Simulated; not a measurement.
Geometry relaxation of CH6BCl

System: CH6BCl.
Method: RKS PBE/def2-SVP.

The input holds or restrains some coordinates. It belongs to a series of runs on one base structure; here: pulled along the bonds that form and break, towards end B. Figures and captions count atoms from 1; the log counts them from 0 in places.

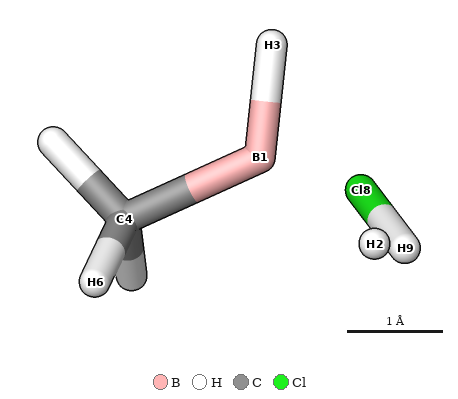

*The input geometry (stick view, seen at a tilt; atoms are numbered from 1 in the order of the input).*

Bond lengths as drawn: B–C 1.60 Å, B–H 1.19 Å, Cl–H 1.53 Å and C–H 1.11 Å.

### Input file
```yaml
crystal:
  periodic: [false, false, false]
  atoms:
    - { symbol: B, position_ang: [0.0, 0.0, 0.0] }
    - { symbol: H, position_ang: [0.0, 0.0, 1.54] }
    - { symbol: H, position_ang: [1.0305, 0.0, -0.595] }
    - { symbol: C, position_ang: [-1.3856, 0.0, -0.8] }
    - { symbol: H, position_ang: [-1.9458, -0.9305, -0.5708] }
    - { symbol: H, position_ang: [-1.9898, 0.8797, -0.4946] }
    - { symbol: H, position_ang: [-1.1839, 0.0508, -1.8903] }
    - { symbol: Cl, position_ang: [0.0903, -2.0478, 0.6811] }
    - { symbol: H, position_ang: [0.0386, -0.8759, 1.6586] }
basis:
  gaussian: { orbitals: def2-SVP }
hamiltonian:
  xc: pbe
relax:
  f_tol: 0.15
  max_steps: 25
  restrain:
    - { distance: [0, 7], at: 1.86, k: 30.0 }
    - { distance: [8, 1], at: 0.66, k: 30.0 }
    - { distance: [0, 1], at: 2.39, k: 30.0 }
    - { distance: [8, 7], at: 2.57, k: 30.0 }
```

Hardware: 1 thread of Arm Neoverse V2, 24 GiB of memory available, shared host.

Launch command:
```bash
dft run input.yaml --threads 1 --pin off --max-ram 2048MiB --backend cpu --events-out ev --progress --plain --runs-dir out
```

### Output
```
The last accepted step is kept in [file] (removed where the run ends without a failure and the disk answers)
Engine: dft, aarch64-unknown-linux-gnu
Functional definition: PBE
  parameter kappa = 0.804
  parameter beta = 0.06672455060314922
  exchange = pbe_x(kappa = kappa, mu = beta*pi^2/3)
  correlation = pbe_c(beta = beta)
855 factors; their error is unknown
mean field evaluation 1: about -14311.2859 eV, gradient 5.1e1 eV
mean field evaluation 2: about -14298.2218 eV, gradient 7.9e1 eV
mean field evaluation 4: about -14318.1216 eV, gradient 7.4e0 eV
mean field evaluation 8: about -14318.2649 eV, gradient 1.4e-1 eV
mean field evaluation 16: about -14318.2650 eV, gradient 2.7e-5 eV
mean field -14318.26495858 eV, -526.1865319592 hartree, gradient 2.7e-5 eV, S^2 0.000000; 0 other end points of the search recorded, 0 dependent functions left out
the calculation of the forces begins
reference -14318.26498860 eV, -526.1865330624 hartree; 17, 17 occupied and 59, 59 virtual orbitals, 855 factors
relax step   1: F+E_penalty+E_count = -14318.26495858 eV  Δ(F+E_penalty+E_count) = +0.000e0 eV  max|allowed force component| = 3.421e0 eV/Å  E_restraint = 29.26474375 eV  max|allowed force component, restraints' pulls added| = 2.973e1 eV/Å  Δτ_max = 0.0000 Å  (26 SCF iters, accepted)
  distance B 0 - Cl 7 = 2.1600 Å
  distance H 8 - H 1 = 0.8847 Å
  distance B 0 - H 1 = 1.5400 Å
  distance H 8 - Cl 7 = 1.5269 Å
these checks for a lower state are left out or cut short: starts, cluster_reference, orbital_swaps, neighbouring_geometries, increment
855 factors; their error is unknown
mean field -14318.61319280 eV, -526.1993293309 hartree, gradient 1.7e-5 eV, S^2 0.000000; 0 other end points of the search recorded, 0 dependent functions left out
the calculation of the forces begins
reference -14318.61322328 eV, -526.1993304510 hartree; 17, 17 occupied and 59, 59 virtual orbitals, 855 factors
relax step   2: F+E_penalty+E_count = -14318.61319280 eV  Δ(F+E_penalty+E_count) = -3.482e-1 eV  max|allowed force component| = 3.831e0 eV/Å  E_restraint = 12.21957056 eV  max|allowed force component, restraints' pulls added| = 1.724e1 eV/Å  Δτ_max = 0.1929 Å  (32 SCF iters, accepted)
  distance B 0 - Cl 7 = 2.1093 Å
  distance H 8 - H 1 = 0.7599 Å
  distance B 0 - H 1 = 1.8586 Å
  distance H 8 - Cl 7 = 1.8917 Å
these checks for a lower state are left out or cut short: starts, cluster_reference, orbital_swaps, neighbouring_geometries, increment
855 factors; their error is unknown
mean field evaluation 32: about -14319.3755 eV, gradient 1.8e-5 eV
mean field -14319.37552739 eV, -526.2273446103 hartree, gradient 1.8e-5 eV, S^2 0.000000; 0 other end points of the search recorded, 0 dependent functions left out
the calculation of the forces begins
reference -14319.37555710 eV, -526.2273457020 hartree; 17, 17 occupied and 59, 59 virtual orbitals, 855 factors
relax step   3: F+E_penalty+E_count = -14319.37552739 eV  Δ(F+E_penalty+E_count) = -7.623e-1 eV  max|allowed force component| = 4.202e0 eV/Å  E_restraint = 3.10141517 eV  max|allowed force component, restraints' pulls added| = 9.555e0 eV/Å  Δτ_max = 0.1950 Å  (32 SCF iters, accepted)
  distance B 0 - Cl 7 = 1.9956 Å
  distance H 8 - H 1 = 0.6879 Å
  distance B 0 - H 1 = 2.1403 Å
  distance H 8 - Cl 7 = 2.2161 Å
these checks for a lower state are left out or cut short: starts, cluster_reference, orbital_swaps, neighbouring_geometries, increment
855 factors; their error is unknown
mean field -14320.07094116 eV, -526.2529005948 hartree, gradient 1.8e-5 eV, S^2 0.000000; 0 other end points of the search recorded, 0 dependent functions left out
the calculation of the forces begins
reference -14320.07097103 eV, -526.2529016927 hartree; 17, 17 occupied and 59, 59 virtual orbitals, 855 factors
relax step   4: F+E_penalty+E_count = -14320.07094116 eV  Δ(F+E_penalty+E_count) = -6.954e-1 eV  max|allowed force component| = 2.669e0 eV/Å  E_restraint = 0.08128695 eV  max|allowed force component, restraints' pulls added| = 1.572e0 eV/Å  Δτ_max = 0.1947 Å  (32 SCF iters, accepted)
  distance B 0 - Cl 7 = 1.8469 Å
  distance H 8 - H 1 = 0.7075 Å
  distance B 0 - H 1 = 2.3843 Å
  distance H 8 - Cl 7 = 2.5156 Å
these checks for a lower state are left out or cut short: starts, cluster_reference, orbital_swaps, neighbouring_geometries, increment
855 factors; their error is unknown
mean field -14320.30651264 eV, -526.2615576870 hartree, gradient 2.1e-5 eV, S^2 0.000000; 0 other end points of the search recorded, 0 dependent functions left out
the calculation of the forces begins
reference -14320.30654254 eV, -526.2615587861 hartree; 17, 17 occupied and 59, 59 virtual orbitals, 855 factors
relax step   5: F+E_penalty+E_count = -14320.30651264 eV  Δ(F+E_penalty+E_count) = -2.356e-1 eV  max|allowed force component| = 1.821e0 eV/Å  E_restraint = 0.11573548 eV  max|allowed force component, restraints' pulls added| = 1.936e0 eV/Å  Δτ_max = 0.1914 Å  (25 SCF iters, accepted)
  distance B 0 - Cl 7 = 1.8366 Å
  distance H 8 - H 1 = 0.7399 Å
  distance B 0 - H 1 = 2.4094 Å
  distance H 8 - Cl 7 = 2.5901 Å
these checks for a lower state are left out or cut short: starts, cluster_reference, orbital_swaps, neighbouring_geometries, increment
855 factors; their error is unknown
mean field -14320.41946642 eV, -526.2657086619 hartree, gradient 1.2e-5 eV, S^2 0.000000; 0 other end points of the search recorded, 0 dependent functions left out
the calculation of the forces begins
reference -14320.41949619 eV, -526.2657097562 hartree; 17, 17 occupied and 59, 59 virtual orbitals, 855 factors
relax step   6: F+E_penalty+E_count = -14320.41946642 eV  Δ(F+E_penalty+E_count) = -1.130e-1 eV  max|allowed force component| = 1.660e0 eV/Å  E_restraint = 0.08655415 eV  max|allowed force component, restraints' pulls added| = 5.527e-1 eV/Å  Δτ_max = 0.2000 Å  (27 SCF iters, accepted)
  distance B 0 - Cl 7 = 1.8288 Å
  distance H 8 - H 1 = 0.7278 Å
  distance B 0 - H 1 = 2.3948 Å
  distance H 8 - Cl 7 = 2.5831 Å
these checks for a lower state are left out or cut short: starts, cluster_reference, orbital_swaps, neighbouring_geometries, increment
855 factors; their error is unknown
mean field -14320.40581035 eV, -526.2652068108 hartree, gradient 1.6e-5 eV, S^2 0.000000; 0 other end points of the search recorded, 0 dependent functions left out
the calculation of the forces begins
reference -14320.40584042 eV, -526.2652079158 hartree; 17, 17 occupied and 59, 59 virtual orbitals, 855 factors
relax step   7: F+E_penalty+E_count = -14320.40581035 eV  Δ(F+E_penalty+E_count) = +1.366e-2 eV  max|allowed force component| = 1.880e0 eV/Å  E_restraint = 0.07672510 eV  max|allowed force component, restraints' pulls added| = 3.575e-1 eV/Å  Δτ_max = 0.0976 Å  (27 SCF iters, rejected (line search))
  distance B 0 - Cl 7 = 1.8273 Å
  distance H 8 - H 1 = 0.7228 Å
  distance B 0 - H 1 = 2.3939 Å
  distance H 8 - Cl 7 = 2.5793 Å
these checks for a lower state are left out or cut short: starts, cluster_reference, orbital_swaps, neighbouring_geometries, increment
855 factors; their error is unknown
mean field evaluation 64: about -14320.4283 eV, gradient 1.1e-1 eV
mean field -14320.42829881 eV, -526.2660332463 hartree, gradient 1.5e-5 eV, S^2 0.000000; 0 other end points of the search recorded, 0 dependent functions left out
the calculation of the forces begins
reference -14320.42832872 eV, -526.2660343457 hartree; 17, 17 occupied and 59, 59 virtual orbitals, 855 factors
relax step   8: F+E_penalty+E_count = -14320.42829881 eV  Δ(F+E_penalty+E_count) = -8.832e-3 eV  max|allowed force component| = 1.880e0 eV/Å  E_restraint = 0.07566861 eV  max|allowed force component, restraints' pulls added| = 8.319e-2 eV/Å  Δτ_max = 0.0475 Å  (28 SCF iters, accepted)
```

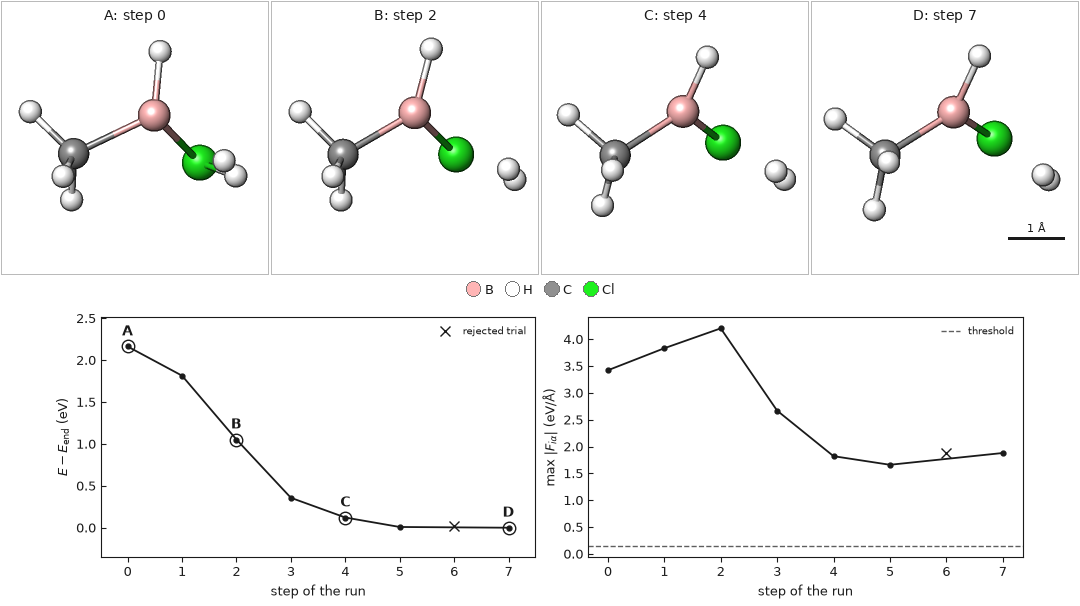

*Frames of the restrained relaxation (ball-and-stick view, seen at a tilt) above the curves, on which the letters mark them (the first geometry is step 0 here and step 1 in the log).*

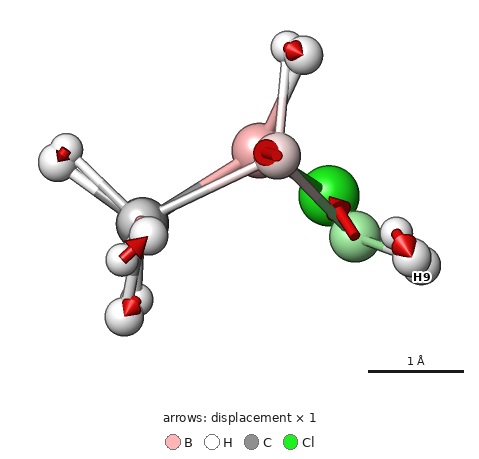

*Start (faint) and end (solid) with the displacements as red arrows, at true length (ball-and-stick view, seen at a tilt). The two geometries are laid on each other by the best rigid fit.*

Cl8 moves most after the best rigid fit: 0.66 Å. Largest moves by element: Cl 0.66 Å, B 0.66 Å, H 0.49 Å, C 0.11 Å. Among the contacts that change: Cl8–H9 1.527 → 2.578 Å, B1–Cl8 2.160 → 1.828 Å, H2–H9 0.885 → 0.723 Å, B1–C4 1.600 → 1.556 Å. Bonds break: Cl8–H9 (1.53 → 2.58 Å). Among the angles that change: C4–B1–Cl8 101.2° → 120.3°, H3–B1–Cl8 97.0° → 115.1°, B1–C4–H5 109.5° → 114.7°. After 7 geometry steps the energy has fallen by 2.163 eV. The largest force component goes from 3.4 to 1.9 eV/Å. The line search rejected the trial step at point 6 (counted from 0) and went back. (Atoms are counted from 1 in the order of the input.)

```
  distance B 0 - Cl 7 = 1.8284 Å
  distance H 8 - H 1 = 0.7228 Å
  distance B 0 - H 1 = 2.3960 Å
  distance H 8 - Cl 7 = 2.5777 Å
855 factors; their error is unknown
mean field -14320.42829881 eV, -526.2660332463 hartree, gradient 1.5e-5 eV, S^2 0.000000; 1 other end points of the search recorded, 0 dependent functions left out
the calculation of the forces begins
reference -14320.42832872 eV, -526.2660343457 hartree; 17, 17 occupied and 59, 59 virtual orbitals, 855 factors
Total energy: -14320.42832872 eV, -526.2660343457 hartree
Atom 0 at     0.037793    -0.565991    -0.341940 Å, force     0.182515    -0.890328     0.146019 eV/Å
Atom 1 at    -0.153834     0.256133     1.900393 Å, force    -0.289986     1.879766     0.248982 eV/Å
Atom 2 at     1.029489     0.133640    -0.378204 Å, force    -0.003343    -0.030414    -0.028905 eV/Å
Atom 3 at    -1.379865    -0.099293    -0.783675 Å, force    -0.067258     0.027381     0.013572 eV/Å
Atom 4 at    -2.196384    -0.804789    -0.535943 Å, force     0.012221     0.021565    -0.012961 eV/Å
Atom 5 at    -1.619586     0.911270    -0.388267 Å, force     0.013015    -0.025363    -0.034812 eV/Å
Atom 6 at    -1.351037     0.016704    -1.892814 Å, force     0.003278    -0.004726     0.010643 eV/Å
Atom 7 at     0.336957    -2.314236     0.101989 Å, force    -0.093757     0.725437    -0.371437 eV/Å
Atom 8 at    -0.049232    -0.457137     1.847460 Å, force     0.243315    -1.703319     0.028899 eV/Å
Dipole moment:    -0.183258     0.243916    -0.041313 e Å
```

### Trajectory as extended XYZ (Å, eV, eV/Å), 8 frames, from step=1 to step=8
```
9
Properties=species:S:1:pos:R:3:forces:R:3 step=1 energy=-14318.26496
B     0.0000    0.0000    0.0000   -1.0491  -2.1799   0.8283
H     0.0000    0.0000    1.5400   -0.0811   3.4212  -1.1870
H     1.0305    0.0000   -0.5950    0.8671   0.8608   0.4809
C    -1.3856    0.0000   -0.8000    0.2247   0.6534   1.0051
H    -1.9458   -0.9305   -0.5708   -0.0990   0.2707  -0.0525
H    -1.9898    0.8797   -0.4946   -0.2708  -0.0055  -0.2621
H    -1.1839    0.0508   -1.8903    0.0406   0.0665   0.0756
Cl    0.0903   -2.0478    0.6811    0.3208  -2.1269  -0.2685
H     0.0386   -0.8759    1.6586    0.0467  -0.9604  -0.6198
9
Properties=species:S:1:pos:R:3:forces:R:3 step=2 energy=-14318.61319
B    -0.0033   -0.1245   -0.1229   -0.8521  -3.8314   0.1874
H    -0.0008    0.0356    1.7288   -0.0999   2.7817   0.0805
H     1.0555    0.0104   -0.6025    1.1512   1.1051   0.4240
C    -1.3969    0.0023   -0.8053   -0.1341   0.4669   0.9817
H    -1.9505   -0.9275   -0.5728   -0.2004   0.1923  -0.0877
H    -1.9925    0.8823   -0.4956   -0.1420   0.1285  -0.2300
H    -1.1867    0.0522   -1.8916    0.0116   0.1351  -0.1054
Cl    0.0974   -2.1323    0.5157    0.2028  -0.0624  -0.9845
H     0.0320   -0.7222    1.7751    0.0628  -0.9159  -0.2661
9
Properties=species:S:1:pos:R:3:forces:R:3 step=3 energy=-14319.37553
B    -0.0075   -0.2808   -0.2393    0.0551  -3.4163   0.1130
H    -0.0014    0.0881    1.8689   -0.1707   4.2018   0.2060
H     1.0743    0.0290   -0.5960    0.6764   0.8463   0.3496
C    -1.4041    0.0044   -0.7998   -0.2729   0.0033   0.3475
H    -1.9556   -0.9252   -0.5749   -0.4748   0.1563  -0.1910
H    -1.9922    0.8865   -0.4958    0.0820   0.2229  -0.0576
H    -1.1878    0.0557   -1.8906   -0.1872   0.1050  -0.0925
Cl    0.1025   -2.1829    0.3545    0.1479   1.1215  -0.9311
H     0.0261   -0.5985    1.9021    0.1442  -3.2408   0.2561
9
Properties=species:S:1:pos:R:3:forces:R:3 step=4 energy=-14320.07094
B     0.0024   -0.4468   -0.3406    0.6209  -1.0723   0.1569
H    -0.0022    0.1769    1.9606   -0.0972   2.6688  -0.1159
H     1.0923    0.0573   -0.5729   -0.2577   0.1285   0.2787
C    -1.4090   -0.0080   -0.7956    0.0949  -0.4634  -0.0419
H    -1.9932   -0.9201   -0.5901   -0.6481   0.1421  -0.2419
H    -1.9698    0.8934   -0.4900    0.3508   0.1611   0.0953
H    -1.2050    0.0581   -1.8934   -0.3252   0.0552  -0.0780
Cl    0.1172   -2.2110    0.1939    0.1765   0.6611  -0.4768
H     0.0216   -0.5235    2.0571    0.0852  -2.2811   0.4235
9
Properties=species:S:1:pos:R:3:forces:R:3 step=5 energy=-14320.30651
B     0.0398   -0.5463   -0.3532   -1.8206  -1.7021   0.6083
H    -0.0779    0.2778    1.9078   -0.1441   1.1708   0.1072
H     1.0068    0.0513   -0.4186    1.7194   1.0957  -0.1514
C    -1.3895   -0.0514   -0.7671   -0.1885  -0.7351  -0.3105
H    -2.1353   -0.8804   -0.6307    0.1531   0.5121  -0.0016
H    -1.8059    0.9165   -0.3939    0.4003  -0.2604  -0.0055
H    -1.2624    0.0682   -1.8771   -0.1539   0.0993   0.1029
Cl    0.2679   -2.3030    0.1318   -0.0850   0.7785  -0.4964
H     0.0108   -0.4565    1.9299    0.1194  -0.9589   0.1469
9
Properties=species:S:1:pos:R:3:forces:R:3 step=6 energy=-14320.41947
B     0.0308   -0.5701   -0.3250    0.0287  -1.1978   0.0376
H    -0.1335    0.2760    1.9093   -0.2298   1.6601   0.3038
H     0.9882    0.1439   -0.3571    0.4544   0.1403   0.0120
C    -1.3680   -0.1098   -0.7915   -0.5527   0.1319   0.0839
H    -2.1920   -0.8158   -0.5446    0.1268   0.1133  -0.1204
H    -1.6091    0.8931   -0.3673    0.0152  -0.0864  -0.1404
H    -1.3352    0.0272   -1.9011    0.0026  -0.0211   0.1400
Cl    0.3170   -2.3280    0.0901   -0.0228   0.7764  -0.2961
H    -0.0440   -0.4403    1.8161    0.1776  -1.5168  -0.0202
9
Properties=species:S:1:pos:R:3:forces:R:3 step=7 energy=-14320.40581 accepted=F
B     0.0236   -0.5412   -0.3386    0.2929  -1.1790   0.1873
H    -0.1309    0.2494    1.9158   -0.3235   1.8796   0.2549
H     1.0544    0.0885   -0.3114   -0.1077   0.3575  -0.1671
C    -1.3972   -0.0961   -0.7994    0.0048   0.1977   0.0088
H    -2.2172   -0.7934   -0.5368    0.0849  -0.0105   0.0051
H    -1.6446    0.9240   -0.4336    0.0100  -0.0280  -0.0150
H    -1.3761   -0.0049   -1.9117    0.0414  -0.0318   0.0331
Cl    0.3605   -2.2875    0.0808   -0.2537   0.5154  -0.3343
H    -0.0182   -0.4627    1.8639    0.2511  -1.7008   0.0271
9
Properties=species:S:1:pos:R:3:forces:R:3 step=8 energy=-14320.42830
B     0.0378   -0.5660   -0.3419    0.1825  -0.8903   0.1460
H    -0.1538    0.2561    1.9004   -0.2900   1.8798   0.2490
H     1.0295    0.1336   -0.3782   -0.0033  -0.0304  -0.0289
C    -1.3799   -0.0993   -0.7837   -0.0673   0.0274   0.0136
H    -2.1964   -0.8048   -0.5359    0.0122   0.0216  -0.0130
H    -1.6196    0.9113   -0.3883    0.0130  -0.0254  -0.0348
H    -1.3510    0.0167   -1.8928    0.0033  -0.0047   0.0106
Cl    0.3370   -2.3142    0.1020   -0.0938   0.7254  -0.3714
H    -0.0492   -0.4571    1.8475    0.2433  -1.7033   0.0289
```

### Results in brief

| quantity | value |
| --- | --- |
| outcome | converged under the restraints of the input |
| total energy | −14320.4283 eV |
| mean-field energy | −14320.4283 eV |
| largest force (length of the vector) at the end, held atoms and coordinates included | 1.918 eV/Å |
| wall time | 15 s |
| peak memory | 0.13 GiB |
